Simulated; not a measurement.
# Simulated STM of Nb(111), part 2 of 3

Aim: Tersoff-Hamann images and vacuum spectra of Nb(111).

Plane-wave DFT, r2SCAN, built-in PAW (the session's first sound run).

So far, work function, upper face (eV): step 2 (relaxation) 3.79.

## (3) Images and spectra

This step: plane-wave DFT, r2SCAN, built-in PAW; Tersoff-Hamann images.

In the Tersoff-Hamann model the current follows the density of the states between the Fermi level and the bias, at the tip's place. That density is a faint tail, so the mesh is dense, empty bands are added and converged tightly, and narrow windows give the spectrum.

File input.yaml:

```yaml
crystal:
  lattice:
    - [4.6669047605, 0.0, 0.0]
    - [-2.3334523802, 4.0416580796, 0.0]
    - [0.0, 0.0, 25.5736514975]
  atoms:
    - { symbol: Nb, position: [0.0, 0.0, 0.3323733414] }
    - { symbol: Nb, position: [0.6666666667, 0.3333333333, 0.36962371] }
    - { symbol: Nb, position: [0.3333333333, 0.6666666667, 0.4068740786] }
    - { symbol: Nb, position: [0.0, 0.0, 0.4391175888] }
    - { symbol: Nb, position: [0.6666666667, 0.3333333333, 0.478244966] }
    - { symbol: Nb, position: [0.3333333333, 0.6666666667, 0.5157803953] }
    - { symbol: Nb, position: [0.0, 0.0, 0.5508483525] }
    - { symbol: Nb, position: [0.6666666667, 0.3333333333, 0.5924391523] }
    - { symbol: Nb, position: [0.3333333333, 0.6666666667, 0.6232616145] }
    - { symbol: Nb, position: [0.0, 0.0, 0.651725439] }
kpoints:
  mp_grid: { grid: [18, 18, 1] }
hamiltonian:
  xc: r2scan
scf:
  occupations: { method: fermi_dirac, width: 0.05 }
  convergence: { dr2_threshold: 1.0e-09 }
  n_extra_bands: 22
efield:
  axis: 3
  dipole_correction: true
  ramp_position: 0.97
  ramp_width: 0.06
output:
  band_densities:
    - { e_range: [-0.05, 0] }
    - { e_range: [-0.4, 0] }
    - { e_range: [-1.2, 0] }
    - { e_range: [0, 0.05] }
    - { e_range: [0, 0.4] }
    - { e_range: [0, 1.2] }
    - { e_range: [-2.0, -1.8] }
    - { e_range: [-1.8, -1.6] }
    - { e_range: [-1.6, -1.4] }
    - { e_range: [-1.4, -1.2] }
    - { e_range: [-1.2, -1.0] }
    - { e_range: [-1.0, -0.8] }
    - { e_range: [-0.8, -0.6] }
    - { e_range: [-0.6, -0.4] }
    - { e_range: [-0.4, -0.2] }
    - { e_range: [-0.2, 0.0] }
    - { e_range: [0.0, 0.2] }
    - { e_range: [0.2, 0.4] }
    - { e_range: [0.4, 0.6] }
    - { e_range: [0.6, 0.8] }
    - { e_range: [0.8, 1.0] }
    - { e_range: [1.0, 1.2] }
    - { e_range: [1.2, 1.4] }
    - { e_range: [1.4, 1.6] }
    - { e_range: [1.6, 1.8] }
    - { e_range: [1.8, 2.0] }
  band_residual_tolerance: 0.0001
  dos: { projected: true, e_range: [-5, 4] }
  write_potential: true
  write_density: true
  volumetric_format: npy
```

The run is started by

```sh
dft run input.yaml --threads 4 --pin off --max-ram 6144MiB --backend cpu --events-out ev --progress --plain --runs-dir out
```

Numbers of over 12 decimals in the logs are rounded to 6 here.

Output:

```text
[...]
Crystal: 10 atoms, lattice volume = 482.371 Å³
Basis set: ecut = 500 eV, 12339 PW (Γ), exchange–correlation on 144×144×768 points (64 copies of the dense FFT grid, shifted against one another)
Bands: 87, of which v1, the nominal top of the filled ones, is band 65 counted from 1 (64 counted from 0)
Symmetry: 6 space group operations
[...]
k-points: 37 of 324 (time reversal used)
[...]
SCF iter   1: F=—  HF=-45630.135860 eV  |F-HF|=—  |Δ(HF+E_count)|=         —  Δρ=9.51e-3  dr2=4.69e0  dr2_τ=1.72e-1  ethr=1.77e-3  p=-0.037 e·Å  D=-1.40e-2 V/Å  ΔV_dip=0.36 eV  dr2_dipole=1.86e-1  V_vac-E_F(+/−)=4.15/3.80 eV  ⟨swp⟩=8.9  Hψ=14782  notcnv=0  defer=228
[...]
SCF iter  12: F=-45630.014443 eV  HF=-45630.014443 eV  |F-HF|=6.55e-11  |Δ(HF+E_count)|=   1.12e-9  Δρ=1.04e-7  dr2=1.49e-10  dr2_τ=1.01e-11  ethr=1.00e-12  p=-0.040 e·Å  D=-1.49e-2 V/Å  ΔV_dip=0.38 eV  dr2_dipole=7.52e-12  V_vac-E_F(+/−)=3.81/3.43 eV  ⟨swp⟩=4.0  Hψ=8443  notcnv=0
SCF 1 converged in 12 iterations: F = -45630.014443 eV  dr2 = 1.49e-10
[...]
SCF converged after 12 iterations
an eigenvalue changed by more than its tolerance at an iteration that met the thresholds in force, so the SCF went on 1 time: the last check found none over its tolerance
Free energy (F): -45630.014443 eV
[...]
Internal energy: -45629.896078 eV  (E = F + TS)
E sigma→0 (E₀):  -45629.955260 eV
Entropy (-TS):   -0.118365 eV (-11.837 meV/atom)
Fermi energy:    4.453773 eV
Dipole field:    D = -0.014881 V/Å  (p = -0.039668 e·Å, saw-weighted, corrected)
Work function:   Φ+ = 3.8115 eV   Φ− = 3.4310 eV
[...]
--- Band table (eV; the first three rows and the last of 37) ---
  k-point 0: bands = [... 61 lower, 3.7395, 4.0072, 4.0072, 4.3108, 4.3326, 4.3326, 4.7437, 4.7437, ... 18 higher]
  k-point 1: bands = [... 61 lower, 3.8000, 4.0039, 4.0249, 4.2985, 4.3547, 4.4075, 4.7403, 4.7413, ... 18 higher]
  k-point 2: bands = [... 61 lower, 3.9729, 4.0495, 4.0645, 4.3025, 4.4244, 4.5546, 4.7436, 4.7760, ... 18 higher]
  k-point 36: bands = [... 61 lower, 4.1483, 4.2029, 4.2441, 4.4576, 4.5968, 4.6557, 4.8467, 4.8512, ... 18 higher]
--- Band densities, each state counted as filled ---
  window                                       electrons  max residual (eV)  cut levels
  e_range: [-0.05, 0]                           0.666667             1.6e-6           0
  e_range: [-0.4, 0]                            6.475309             2.2e-6           0
  e_range: [-1.2, 0]                           18.401235             2.2e-6           0
  e_range: [0, 0.05]                            0.419753             1.6e-6           0
  e_range: [0, 0.4]                             4.246914             7.9e-6           0
  e_range: [0, 1.2]                            10.623457             3.6e-5           0
  e_range: [-2, -1.8]                           1.555556             1.5e-6           0
  e_range: [-1.8, -1.6]                         4.012346             1.6e-6           0
  e_range: [-1.6, -1.4]                         3.197531             1.4e-6           0
  e_range: [-1.4, -1.2]                         2.549383             1.7e-6           0
  e_range: [-1.2, -1]                           2.944444             1.5e-6           0
  e_range: [-1, -0.8]                           2.660494             1.4e-6           0
  e_range: [-0.8, -0.6]                         2.660494             1.5e-6           0
  e_range: [-0.6, -0.4]                         3.660494             1.9e-6           0
  e_range: [-0.4, -0.2]                         3.086420             1.5e-6           0
  e_range: [-0.2, 0]                            3.388889             2.2e-6           0
  e_range: [0, 0.2]                             2.487654             7.9e-6           0
  e_range: [0.2, 0.4]                           1.759259             7.4e-6           0
  e_range: [0.4, 0.6]                           1.037037             3.4e-5           0
  e_range: [0.6, 0.8]                           1.993827             3.6e-5           0
  e_range: [0.8, 1]                             1.734568             3.0e-5           0
  e_range: [1, 1.2]                             1.611111             2.7e-5           0
  e_range: [1.2, 1.4]                           1.481481             3.2e-5           0
  e_range: [1.4, 1.6]                           1.487654             1.6e-5           0
  e_range: [1.6, 1.8]                           1.018519             1.8e-5           0
  e_range: [1.8, 2]                             2.462963             5.0e-5           0
```

The job ended after 2.4 min (4 threads of Arm Neoverse V1, shared host; peak memory 3.5 GiB; 9.5 min of CPU time).

Reading the cycles: dr2 is the Hartree energy of the density residual (eV), the measure of convergence; HF is the Harris–Foulkes estimate of the energy, which meets the free energy F at convergence.

Numbers from this step:

* energy at zero smearing: -45629.9553 eV
* work function, upper face: 3.812 eV
* work function, lower face: 3.431 eV
* dipole along the normal: -0.03967 e·Å
* decay constant at -0.05 V: 1.043 Å⁻¹
* decay constant at -0.4 V: 1.049 Å⁻¹
* decay constant at -1.2 V: 1.098 Å⁻¹
* decay constant at +0.05 V: 1.128 Å⁻¹
* decay constant at +0.4 V: 0.9890 Å⁻¹
* decay constant at +1.2 V: 0.9701 Å⁻¹
* step between the vacuum levels: 0.3806 eV

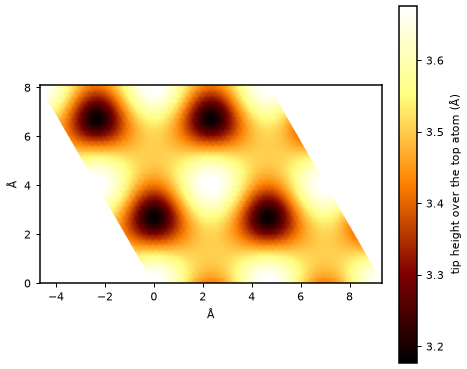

Tip height over the top atom over a1 and a2. Constant current at the density 3.833e-06 e/Å^3, sample bias +0.05 V. The cell is repeated, with its origin at the lower left corner.

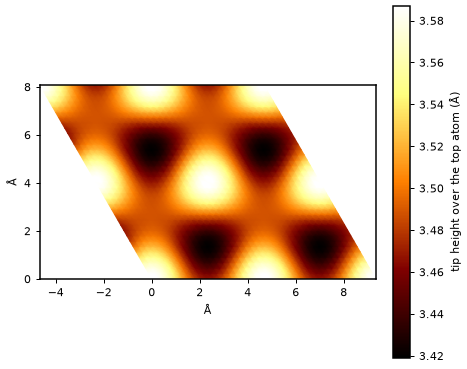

Tip height over the top atom over a1 and a2. Constant current at the density 1.139e-04 e/Å^3, sample bias +0.4 V. The cell is repeated, with its origin at the lower left corner.

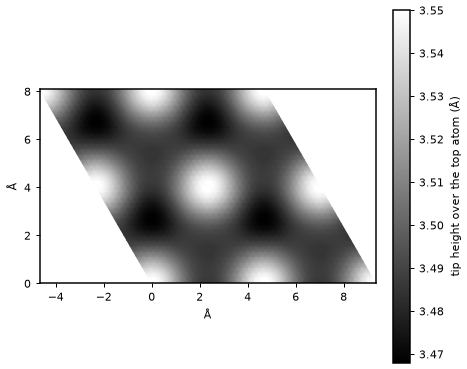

Tip height over the top atom over a1 and a2. Constant current at the density 1.042e-05 e/Å^3, sample bias -0.05 V. The cell is repeated, with its origin at the lower left corner.

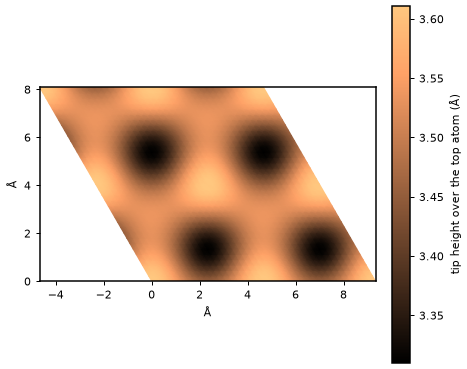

Tip height over the top atom over a1 and a2. Constant current at the density 1.151e-04 e/Å^3, sample bias -0.4 V. The cell is repeated, with its origin at the lower left corner.

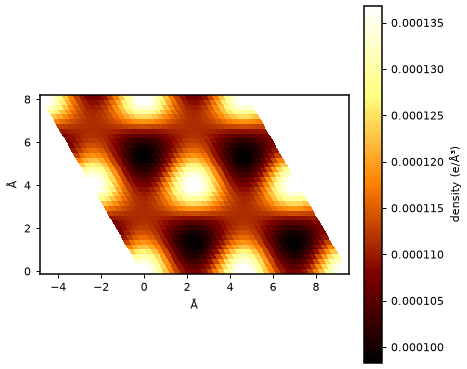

Density over a1 and a2. Constant height 3.5 Å over the top atom, sample bias +0.4 V. The cell is repeated, with its origin at the lower left corner.

The local density of states 4 A over the top atom by energy, zero at the Fermi level; values in e/(Å³ eV):

```
energy (eV)  mean over the cell  over Nb (atom 10)
      -1.90              1.1e-5             8.4e-6
      -1.70              1.0e-5             6.6e-6
      -1.50              9.4e-6             9.3e-6
      -1.30              1.4e-5             1.1e-5
      -1.10              3.2e-5             3.0e-5
      -0.90              3.8e-5             3.9e-5
      -0.70              6.0e-5             7.0e-5
      -0.50              4.0e-5             5.3e-5
      -0.30              3.9e-5             4.3e-5
      -0.10              1.6e-4             2.0e-4
      -0.03              7.4e-5             7.8e-5
       0.03              2.5e-5             3.6e-5
       0.10              8.4e-5             1.0e-4
       0.30              1.3e-4             1.4e-4
       0.50              2.0e-4             2.1e-4
       0.70              2.5e-4             2.1e-4
       0.90              1.3e-4             1.5e-4
       1.10              1.1e-4             1.2e-4
       1.30              2.7e-4             2.9e-4
       1.50              1.8e-4             2.8e-4
       1.70              1.0e-4             1.4e-4
       1.90             0.00132            0.00214
```

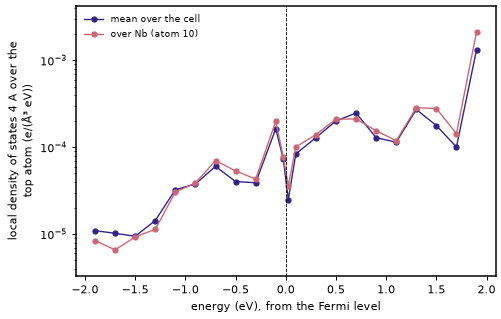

Local density of states 4 A over the top atom against energy.

States from -0.05 to 0 eV. The planar mean of the window's density by height over the top atom:

```
height over the top atom (Å)  planar mean of the window's density (e/Å³)
                        1.50                                      5.0e-4
                        1.75                                      3.2e-4
                        2.00                                      2.0e-4
                        2.25                                      1.3e-4
                        2.50                                      7.8e-5
                        2.75                                      4.8e-5
                        3.00                                      2.9e-5
                        3.25                                      1.7e-5
                        3.50                                      1.0e-5
                        3.75                                      6.2e-6
                        4.00                                      3.7e-6
                        4.25                                      2.2e-6
                        4.50                                      1.3e-6
                        4.75                                      7.6e-7
                        5.00                                      4.5e-7
                        5.25                                      2.6e-7
                        5.50                                      1.6e-7
                        5.75                                      9.2e-8
                        6.00                                      5.5e-8
                        6.25                                      3.3e-8
                        6.50                                      1.9e-8
                        6.75                                      1.2e-8
                        7.00                                      7.0e-9
```

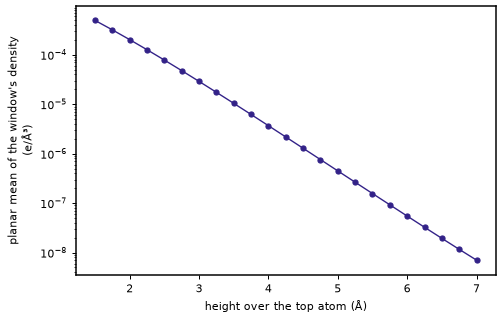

Planar mean of the window's density against height over the top atom.

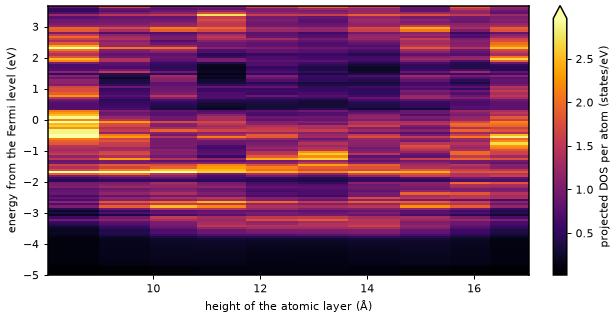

Projected DOS per atom over height of the atomic layer and energy from the Fermi level. Layers: Nb Nb Nb Nb Nb Nb Nb Nb Nb Nb from below.

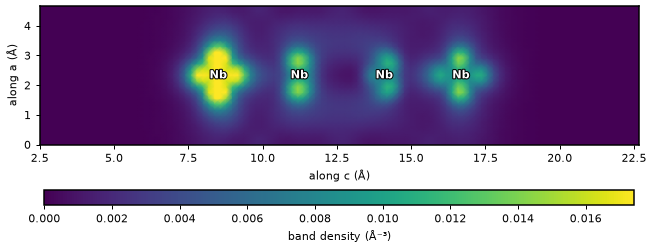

Band density in the ca plane at fractional y = 0.000, with atoms of Nb within 0.2 Å of it. The map starts off the cell's origin, so that atoms lie inside it. The far vacuum is left out of the map.

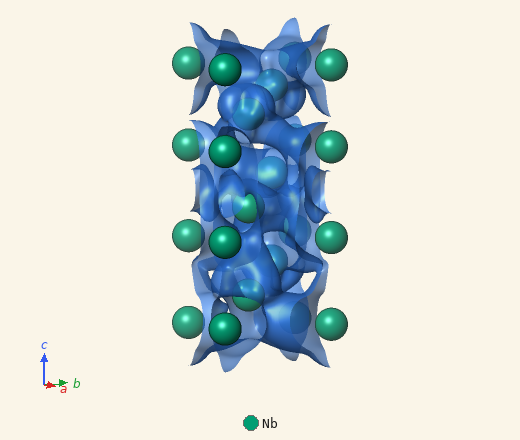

Surface of band density = 0.0026 Å⁻³, which holds about 70 % of the integral of its size.

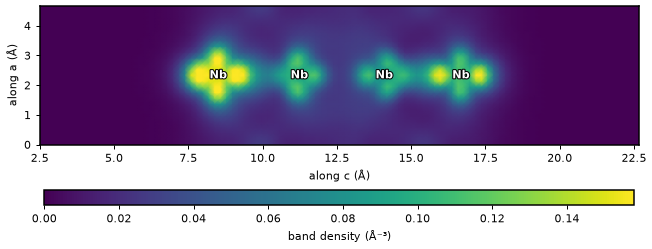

Band density in the ca plane at fractional y = 0.000, with atoms of Nb within 0.2 Å of it. The map starts off the cell's origin, so that atoms lie inside it. The far vacuum is left out of the map.

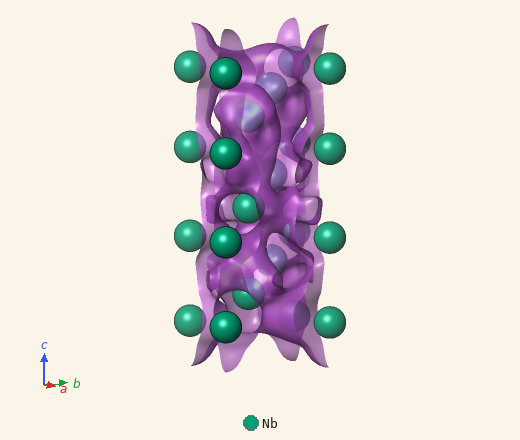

Surface of band density = 0.025 Å⁻³, which holds about 70 % of the integral of its size.

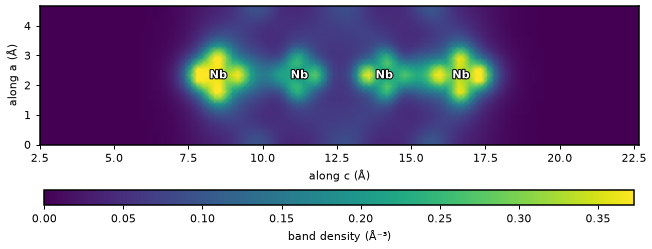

Band density in the ca plane at fractional y = 0.000, with atoms of Nb within 0.2 Å of it. The map starts off the cell's origin, so that atoms lie inside it. The far vacuum is left out of the map.

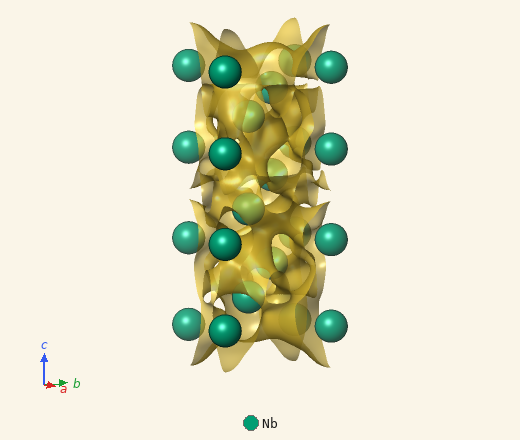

Surface of band density = 0.071 Å⁻³, which holds about 70 % of the integral of its size.

By hand: a state at energy E under a flat barrier decays with κ = 0.512 √(barrier in eV) Å⁻¹. For the window at +0.05 V the mean barrier is 3.81 − (+0.03) = 3.79 eV, so κ = 1.00 Å⁻¹ for states at the zone centre; the fit gives 1.13 Å⁻¹. It is larger, as for states with momentum along the surface, which decay faster.

Over the biases and setpoints the corrugation runs from 0.085 to 0.51 Å.

## (4) A changed input

A run with a changed input: it repeats the earlier run that gave the images with kpoints.mp_grid.grid from [18, 18, 1] to [4, 4, 1]; its output block differs too.

input.yaml, the sections that differ from step 3:

```yaml
kpoints:
  mp_grid: { grid: [4, 4, 1] }
output:
  band_densities: [{ e_range: [-0.4, 0] }, { e_range: [0, 0.4] }]
  write_potential: true
  write_density: true
  volumetric_format: npy
# crystal, hamiltonian, scf, efield: as in step 3
```

Output:

```text
[...]
Crystal: 10 atoms, lattice volume = 482.371 Å³
Basis set: ecut = 500 eV, 12339 PW (Γ), exchange–correlation on 144×144×768 points (64 copies of the dense FFT grid, shifted against one another)
Bands: 87, of which v1, the nominal top of the filled ones, is band 65 counted from 1 (64 counted from 0)
Symmetry: 6 space group operations
[...]
k-points: 4 of 16 (time reversal used)
[...]
SCF iter   1: F=—  HF=-45630.150411 eV  |F-HF|=—  |Δ(HF+E_count)|=         —  Δρ=9.30e-3  dr2=3.93e0  dr2_τ=1.67e-1  ethr=1.77e-3  p=-0.037 e·Å  D=-1.40e-2 V/Å  ΔV_dip=0.36 eV  dr2_dipole=1.24e-1  V_vac-E_F(+/−)=4.15/3.80 eV  ⟨swp⟩=8.8  Hψ=1654  notcnv=0  defer=18
[...]
SCF iter  12: F=-45630.049213 eV  HF=-45630.049213 eV  |F-HF|=1.02e-10  |Δ(HF+E_count)|=  8.51e-10  Δρ=1.05e-7  dr2=1.43e-10  dr2_τ=3.92e-12  ethr=1.00e-12  p=-0.049 e·Å  D=-1.84e-2 V/Å  ΔV_dip=0.47 eV  dr2_dipole=1.82e-11  V_vac-E_F(+/−)=3.85/3.38 eV  ⟨swp⟩=2.2  Hψ=817  notcnv=0
SCF 1 converged in 12 iterations: F = -45630.049213 eV  dr2 = 1.43e-10
[...]
SCF converged after 12 iterations
[...]
Free energy (F): -45630.049213 eV
[...]
Internal energy: -45629.934890 eV  (E = F + TS)
E sigma→0 (E₀):  -45629.992052 eV
Entropy (-TS):   -0.114323 eV (-11.432 meV/atom)
Fermi energy:    4.453894 eV
Dipole field:    D = -0.018358 V/Å  (p = -0.048938 e·Å, saw-weighted, corrected)
Work function:   Φ+ = 3.8513 eV   Φ− = 3.3818 eV
[...]
--- Band table (eV) ---
  k-point 0: bands = [... 61 lower, 3.7405, 4.0122, 4.0122, 4.3208, 4.3380, 4.3380, 4.7464, 4.7464, ... 18 higher]
  k-point 1: bands = [... 61 lower, 4.1486, 4.2205, 4.3040, 4.5521, 4.5665, 4.9434, 5.0287, 5.1099, ... 18 higher]
  k-point 2: bands = [... 61 lower, 3.8029, 3.8052, 3.9773, 4.3294, 4.4046, 4.5616, 5.1926, 5.3401, ... 18 higher]
  k-point 3: bands = [... 61 lower, 4.0845, 4.1396, 4.2149, 4.3994, 4.4690, 4.7021, 5.0304, 5.1536, ... 18 higher]
--- Band densities, each state counted as filled ---
  window                                       electrons  max residual (eV)  cut levels
  e_range: [-0.4, 0]                            6.375000             1.2e-6           0
  e_range: [0, 0.4]                             3.750000             4.6e-6           0
```

Elapsed: 19 s, on 4 threads; peak memory 1.8 GiB.

```
                                      quantity  this run  earlier run  difference
                work function, upper face (eV)     3.851        3.812       0.040
                work function, lower face (eV)     3.382        3.431      -0.049
                 dipole along the normal (e·Å)  -0.04894     -0.03967     -0.0093
                decay constant at -0.4 V (Å⁻¹)     1.033        1.049      -0.015
corrugation at -0.4 V, setpoint from 3.5 Å (Å)    0.2031       0.3061       -0.10
                decay constant at +0.4 V (Å⁻¹)    0.9882       0.9890     -7.9e-4
corrugation at +0.4 V, setpoint from 3.5 Å (Å)    0.4242       0.1724        0.25
```

What moves beyond 0.01 in its unit (for the dipole 0.5 % and 5e-5 e·Å, for corrugations under 0.1 Å a tenth of their size): dipole along the normal (-0.00927 e·Å), corrugation at +0.4 V, setpoint from 3.5 Å (+0.252 Å), corrugation at -0.4 V, setpoint from 3.5 Å (-0.103 Å), work function, lower face (-0.0492 eV) and work function, upper face (+0.0398 eV), among others.

The change shows in the results, which are not taken further.

(Continued in part 3 of 3.)

[Logs are printed without paths, hosts, clocks, repeated set-up lines and the standing remarks that a program may print on its own settings, such as how far it seeks lower states.]

[Hosts, paths, dates, database ids (printed as entryN), source tags and the programs' standing remarks are cut or masked in the printed files.]
